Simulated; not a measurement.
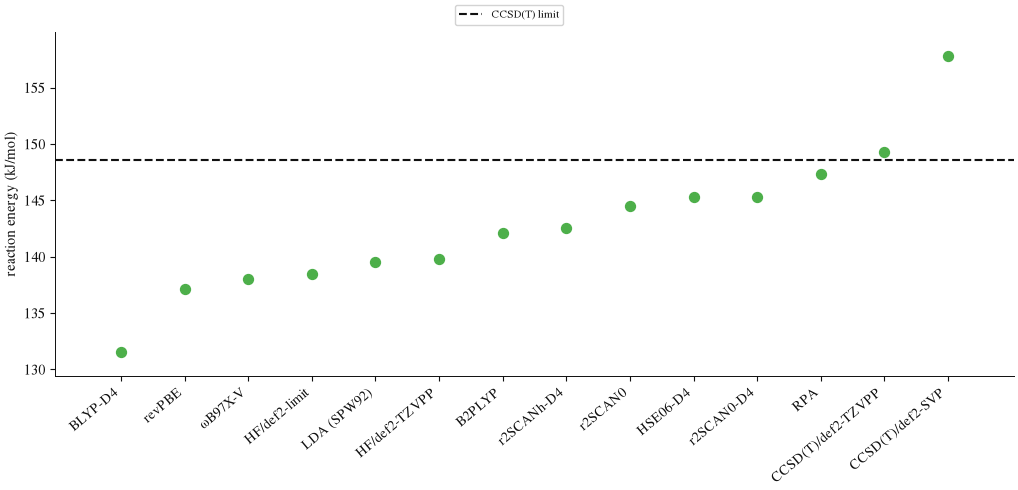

Electronic reaction energy of CH₆BGaTe (C[B]([GaH2])[TeH]) + CH₄FN (NCF) → CH₄FNTe (NC(F)[TeH]) + CH₆BGa (C[BH][GaH2]) (SMILES in brackets) at several levels (functionals in def2-TZVPP unless a basis is named), isolated molecules at PBE0-D4 triple-zeta geometries, minima by their frequencies, no zero-point or thermal terms. The line is frozen-core CCSD(T) at the basis limit (MP2 extrapolated from triple and quadruple zeta, plus CCSD(T) less MP2 in a smaller set). B2PLYP and RPA hold a correlation term that converges slowly with the basis, so part of the distance to the limit is basis error. No dispersion term is added to revPBE, B2PLYP and r2SCAN0. The distance of CCSD(T)/def2-TZVPP and CCSD(T)/def2-SVP to the limit includes basis error. Core potentials past Kr.

Q: What range do the values span, the line included?

A: From 131.5 kJ/mol (BLYP-D4) to 157.8 kJ/mol (CCSD(T)/def2-SVP).

Q: What do zero-point energy and temperature add?

A: Zero-point change −11.2 kJ/mol; at 298.15 K and 1 bar the CCSD(T) limit plus thermal terms gives an enthalpy of reaction of 138.1 and a free energy of 138.0 kJ/mol (harmonic PBE0-D4 modes, ideal gas).

Caveats: no scalar relativity up to krypton; outer-core shells are correlated without core-valence functions, which makes the correlated values less sure; spin-orbit coupling is left out, and with Te it can shift these values.
